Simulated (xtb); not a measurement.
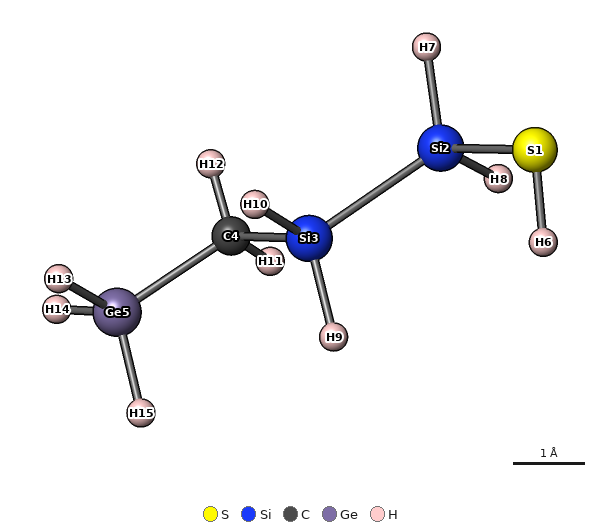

*The structure (ball-and-stick view, seen at a tilt; atoms are numbered from 1 in the order of the input). Sticks mark near contacts.*

**Frequency calculation, with input and output: CH$_{10}$GeSSi$_{2}$ (part 1 of 2)**

CH$_{10}$GeSSi$_{2}$, computed with GFN2-xTB (xtb 6.7.1).

The geometry was optimised with GFN2-xTB.

**What the program printed**
```
* xtb version 6.7.1
   ID    Z sym.   atoms
    1   16 S      1
    2   14 Si     2, 3
    3    6 C      4
    4   32 Ge     5
    5    1 H      6-15

           -------------------------------------------------
          |                Calculation Setup                |
           -------------------------------------------------

          program call               : xtb struc.xyz -I detailed.inp --hess
          coordinate file            : struc.xyz
          omp threads                :                     1

           -------------------------------------------------
          |                 G F N 2 - x T B                 |
           -------------------------------------------------

      * Hamiltonian:
        H0-scaling (s, p, d)           1.850000    2.230000    2.230000
        zeta-weighting                 0.500000
      * Dispersion:
        s8                             2.700000
        a1                             0.520000
        a2                             5.000000
        s9                             5.000000
      * Repulsion:
        kExp                           1.500000    1.000000
        rExp                           1.000000
      * Coulomb:
        alpha                          2.000000
        third order                    shell-resolved
        anisotropic                    true
        a3                             3.000000
        a5                             4.000000
        cn-shift                       1.200000
        cn-exp                         4.000000
        max-rad                        5.000000

          ...................................................
          :                      SETUP                      :
          :.................................................:
          :  # basis functions                  54          :
          :  # atomic orbitals                  50          :
          :  # shells                           24          :
          :  # electrons                        32          :
          :  max. iterations                   250          :
          :  Hamiltonian                  GFN2-xTB          :
          :  restarted?                      false          :
          :  GBSA solvation                  false          :
          :  PC potential                    false          :
          :  electronic temp.          300.0000000     K    :
          :  accuracy                    1.0000000          :
          :  -> integral cutoff          0.2500000E+02      :
          :  -> integral neglect         0.1000000E-07      :
          :  -> SCF convergence          0.1000000E-05 Eh   :
          :  -> wf. convergence          0.1000000E-03 e    :
          :  Broyden damping             0.4000000          :
          :  net charge                          0          :
          :  unpaired electrons                  0          :
          ...................................................

 iter      E             dE          RMSdq      gap      omega  full diag
   1    -15.8277530 -0.158278E+02  0.754E+00    4.42       0.0  T
   2    -15.9577490 -0.129996E+00  0.494E+00    3.56       1.0  T
   3    -15.9919870 -0.342381E-01  0.235E+00    3.91       1.0  T
   4    -15.9895124  0.247467E-02  0.198E+00    3.96       1.0  T
   5    -15.9983139 -0.880154E-02  0.637E-01    3.93       1.0  T
   6    -15.9978430  0.470919E-03  0.632E-01    3.99       1.0  T
   7    -15.9984939 -0.650932E-03  0.291E-01    3.93       1.0  T
   8    -15.9985935 -0.995991E-04  0.121E-01    3.91       1.0  T
   9    -15.9986227 -0.292120E-04  0.379E-02    3.90       1.0  T
  10    -15.9986246 -0.186097E-05  0.207E-02    3.91       1.2  T
  11    -15.9986252 -0.635927E-06  0.469E-03    3.90       5.5  T
  12    -15.9986252  0.962939E-08  0.338E-03    3.90       7.6  T
  13    -15.9986252 -0.190525E-07  0.145E-03    3.90      17.8  T
  14    -15.9986252 -0.278929E-08  0.282E-04    3.90      91.6  T
  15    -15.9986252 -0.164668E-10  0.173E-04    3.90     149.3  T

   *** convergence criteria satisfied after 15 iterations ***

         #    Occupation            Energy/Eh            Energy/eV
      -------------------------------------------------------------
         1        2.0000           -0.7852126             -21.3667
       ...           ...                  ...                  ...
        10        2.0000           -0.4421776             -12.0323
        11        2.0000           -0.4386431             -11.9361
        12        2.0000           -0.4340949             -11.8123
        13        2.0000           -0.4232496             -11.5172
        14        2.0000           -0.4214448             -11.4681
        15        2.0000           -0.3916480             -10.6573
        16        2.0000           -0.3717826             -10.1167 (HOMO)
        17                         -0.2282957              -6.2122 (LUMO)
        18                         -0.2257946              -6.1442
        19                         -0.2012959              -5.4775
        20                         -0.1839361              -5.0052
        21                         -0.1687444              -4.5918
       ...                                ...                  ...
        50                          1.3169287              35.8355
      -------------------------------------------------------------
                  HL-Gap            0.1434868 Eh            3.9045 eV
             Fermi-level           -0.3000392 Eh           -8.1645 eV

 SCC (total)                   0 d,  0 h,  0 min,  0.024 sec
 SCC setup                      ...        0 min,  0.000 sec (  0.589%)
 Dispersion                     ...        0 min,  0.000 sec (  0.595%)
 classical contributions        ...        0 min,  0.000 sec (  0.164%)
 integral evaluation            ...        0 min,  0.004 sec ( 14.462%)
 iterations                     ...        0 min,  0.013 sec ( 53.535%)
 molecular gradient             ...        0 min,  0.007 sec ( 29.880%)
 printout                       ...        0 min,  0.000 sec (  0.720%)

         :::::::::::::::::::::::::::::::::::::::::::::::::::::
         ::                     SUMMARY                     ::
         :::::::::::::::::::::::::::::::::::::::::::::::::::::
         :: total energy             -15.865976650375 Eh    ::
         :: gradient norm              0.000043540235 Eh/a0 ::
         :: HOMO-LUMO gap              3.904474905402 eV    ::
         ::.................................................::
         :: SCC energy               -15.998620566514 Eh    ::
         :: -> isotropic ES            0.030445533053 Eh    ::
         :: -> anisotropic ES          0.000109555166 Eh    ::
         :: -> anisotropic XC          0.001967597005 Eh    ::
         :: -> dispersion             -0.011379720419 Eh    ::
         :: repulsion energy           0.132643916139 Eh    ::
         :: add. restraining           0.000000000000 Eh    ::
         :: total charge              -0.000000000000 e     ::
         :::::::::::::::::::::::::::::::::::::::::::::::::::::

           -------------------------------------------------
          |                Numerical Hessian                |
           -------------------------------------------------
step length          :   0.00500
SCC accuracy         :   0.30000
Hessian scale factor :   1.00000
frozen atoms in %    :   0.00000    0
RMS gradient         :   0.00004
estimated CPU  time      0.03 min

writing file <hessian>.

 projected vibrational frequencies (cm⁻¹)
eigval :       -0.00    -0.00    -0.00    -0.00     0.00     0.00
eigval :       24.01    37.71    56.17   113.76   115.74   129.42
eigval :      150.56   329.70   415.20   432.30   447.30   478.12
eigval :      522.25   552.33   569.53   598.18   641.86   691.47
eigval :      710.08   737.53   756.03   779.36   800.43   811.19
eigval :      864.21   864.61  1004.44  1107.86  1438.48  1973.85
eigval :     2056.41  2077.93  2155.07  2188.23  2220.17  2289.74
eigval :     2469.80  2956.72  2967.19
           -------------------------------------------------
          |                Property Printout                |
           -------------------------------------------------

    * Orbital Energies and Occupations

         #    Occupation            Energy/Eh            Energy/eV
      -------------------------------------------------------------
         1        2.0000           -0.7852130             -21.3667
       ...           ...                  ...                  ...
         4        2.0000           -0.6239112             -16.9775
         5        2.0000           -0.5648184             -15.3695
         6        2.0000           -0.4893278             -13.3153
         7        2.0000           -0.4884567             -13.2916
         8        2.0000           -0.4484417             -12.2027
         9        2.0000           -0.4479596             -12.1896
        10        2.0000           -0.4421778             -12.0323
        11        2.0000           -0.4386434             -11.9361
        12        2.0000           -0.4340953             -11.8123
        13        2.0000           -0.4232497             -11.5172
        14        2.0000           -0.4214448             -11.4681
        15        2.0000           -0.3916479             -10.6573
        16        2.0000           -0.3717823             -10.1167 (HOMO)
        17                         -0.2282959              -6.2122 (LUMO)
        18                         -0.2257949              -6.1442
        19                         -0.2012962              -5.4775
        20                         -0.1839366              -5.0052
        21                         -0.1687443              -4.5918
        22                         -0.1571124              -4.2752
        23                         -0.1464164              -3.9842
        24                         -0.1214449              -3.3047
        25                         -0.1045784              -2.8457
        26                         -0.0905678              -2.4645
        27                         -0.0849591              -2.3119
       ...                                ...                  ...
        50                          1.3169281              35.8354
      -------------------------------------------------------------
                  HL-Gap            0.1434863 Eh            3.9045 eV
             Fermi-level           -0.3000391 Eh           -8.1645 eV
```

The xtb run behind this (15 atoms in its input) took 1.6 s on one thread of Intel Xeon at 2.7 GHz. Command: `xtb struc.xyz -I detailed.inp --hess > out.txt 2> xtb.err`. The host was shared with other jobs, which can slow a run.
